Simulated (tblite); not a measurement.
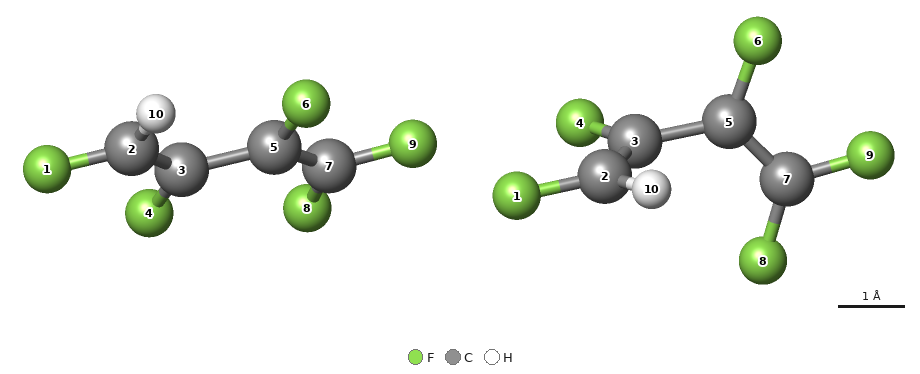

Two geometries of C$_{4}$HF$_{5}$, drawn at one scale. One is the start of a relaxation, the other its converged end. The picture is a ball-and-stick view, seen at a tilt.

Method: GFN2-xTB geometry optimisation, gas phase in tblite 0.8.0. 

Which geometry has the lower energy?

The left one is the relaxed one. Over 79 geometry steps the energy falls by 55.8 kJ/mol. The largest move after the best rigid fit is that of F4, 1.45 Å. By element the largest moves are F 1.45 Å, H 1.29 Å, C 0.48 Å. Among the contacts that change: F1–C2 1.381 → 1.326 Å, C7–F8 1.360 → 1.315 Å, C5–F6 1.367 → 1.345 Å, C3–C5 1.472 → 1.453 Å. Bond angles that change, for instance: F1–C2–H10 122.5° → 114.1°, F8–C7–F9 119.5° → 111.2°, C3–C2–H10 117.2° → 123.4°. Among other motions, groups turn about C3–C5 by about 90°. Cost: 0.47 s on 1 thread of Intel(R) Xeon(R) Processor @ 2.70GHz, on a shared host.
